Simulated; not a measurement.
C$_{5}$H$_{7}$FO$_{2}$

```yaml
atoms:
  - { symbol: C, position_ang: [0.3509, 0.3712, -0.0841] }
  - { symbol: C, position_ang: [1.8301, 0.0931, 0.1957] }
  - { symbol: C, position_ang: [1.3554, -1.1754, 0.9580] }
  - { symbol: C, position_ang: [-0.0743, -0.5984, 1.0369] }
  - { symbol: C, position_ang: [-2.3731, -0.9197, 0.8360] }
  - { symbol: F, position_ang: [-2.7038, -0.6494, 2.1496] }
  - { symbol: O, position_ang: [-0.2520, 0.9272, -0.9613] }
  - { symbol: O, position_ang: [-1.1200, -1.4949, 0.7615] }
  - { symbol: H, position_ang: [2.4803, -0.0232, -0.6848] }
  - { symbol: H, position_ang: [2.2660, 0.8588, 0.8595] }
  - { symbol: H, position_ang: [1.3545, -2.0627, 0.3077] }
  - { symbol: H, position_ang: [1.8458, -1.4132, 1.9114] }
  - { symbol: H, position_ang: [-0.2470, -0.0576, 1.9888] }
  - { symbol: H, position_ang: [-2.4204, 0.0334, 0.2789] }
  - { symbol: H, position_ang: [-3.0871, -1.6582, 0.4394] }
```

Geometry: r2SCAN-D4/def2-SVP.

These are results of an electronic-structure code, isolated molecule in a Gaussian basis; Kohn-Sham density functional theory, functional PBE0, not measurements.

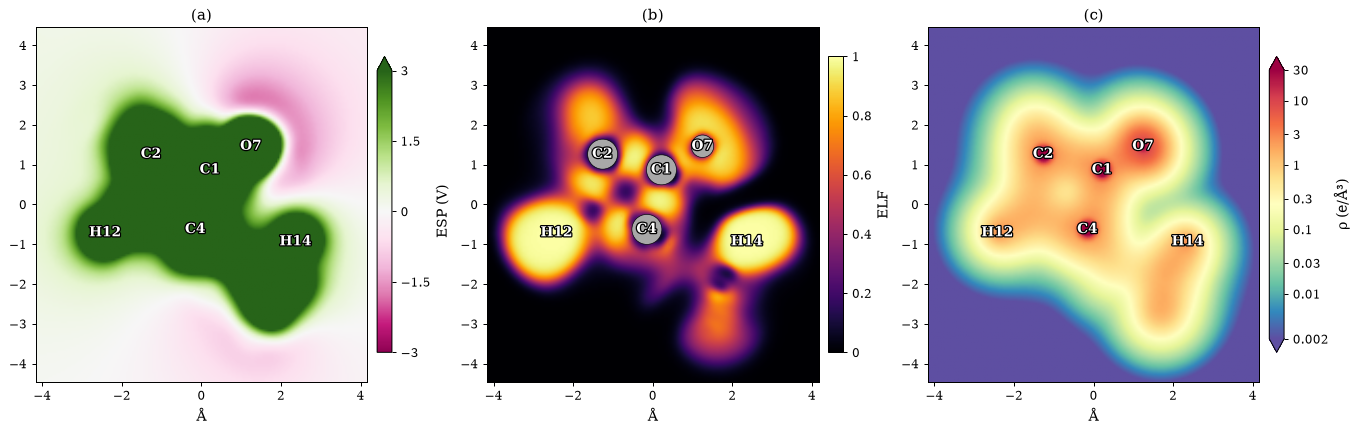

Figure 1. (a) molecular electrostatic potential; (b) electron localisation function; (c) electron density on the plane of atoms C2, C1 and C4. Grey discs cover the atomic cores in the ELF map.

**What do the fields say about this system?**

The plane passes through C, O and H nuclei. C–O (1.20 Å): ρ is about 3.4 e/Å³ halfway; the ELF peaks at about 0.85 between the atoms; a short, multiple covalent bond. C–C (1.53 Å): ρ is about 1.7 e/Å³ halfway; the ELF peaks at about 0.95 between the atoms, as expected for a covalent bond. The ELF also peaks beside O7, away from the bonds: lone-pair regions. In this plane, outside the dense part of the molecule, the potential is most negative (−1.7 V) near O7.

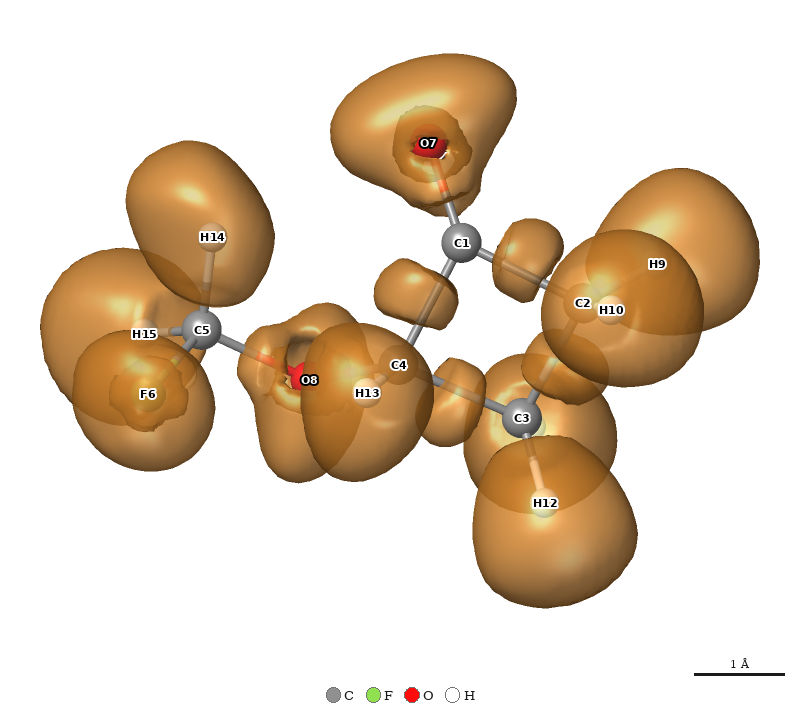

Figure 2. Isosurface of the electron localisation function at 0.75 (orange), seen across its widest extent. Only the valence region is drawn (cores and ρ < 0.01 e/Å³ removed).

**Describe the localisation domains.**

At this value the surface marks out four regions between bonded C–C atoms (shared pairs), seven regions around hydrogen nuclei, one region on F in which the atom's valence shell and bonds are merged and two regions on O in which the atom's valence shell and bonds are merged.


 C–F (1.38 Å): the ELF peaks at about 0.80 between the atoms; a polar covalent bond.

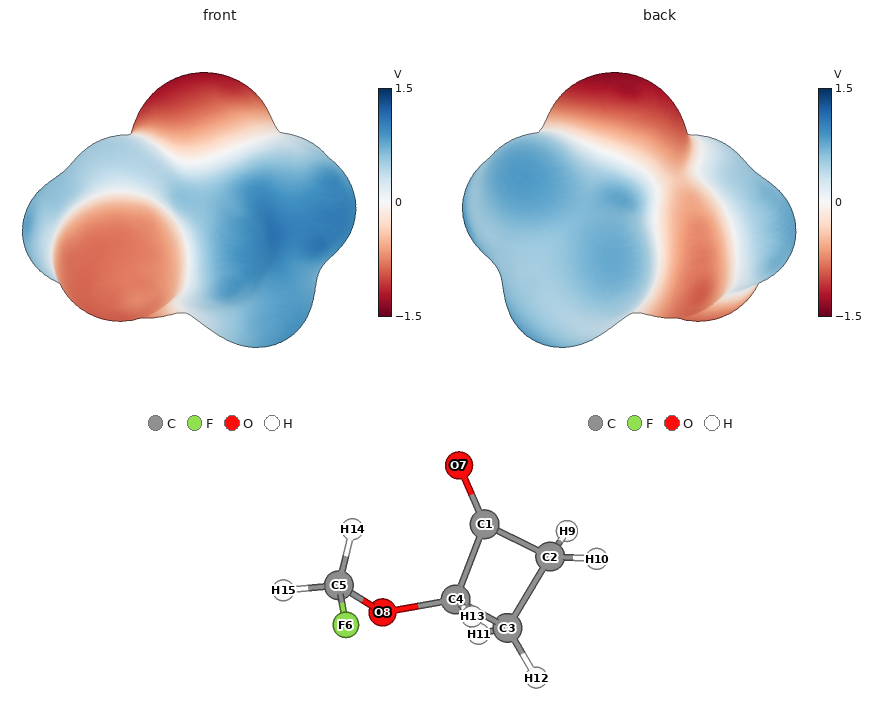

Figure 3. The molecular electrostatic potential painted on the density surface at 0.001 e/bohr³, seen from the front and from behind; red is negative and blue positive. The bare structure is drawn below in the same view.

**Describe the electrostatic potential map.**

The most negative region (about −1.3 V) lies over O7, the most positive (about +1.1 V) over the C and H atoms. O7 is a likely acceptor of a hydrogen bond.

The run behind this (15 atoms in its input) took 6.6 s of wall time on 2 threads of Intel Xeon 6975P-C (Granite Rapids). Launch command: `dft run input.yaml --threads 2 --pin off --max-ram 5220MiB --events-out events.jsonl --progress --plain --runs-dir runs`. The host was shared with other jobs. The program was a development build.
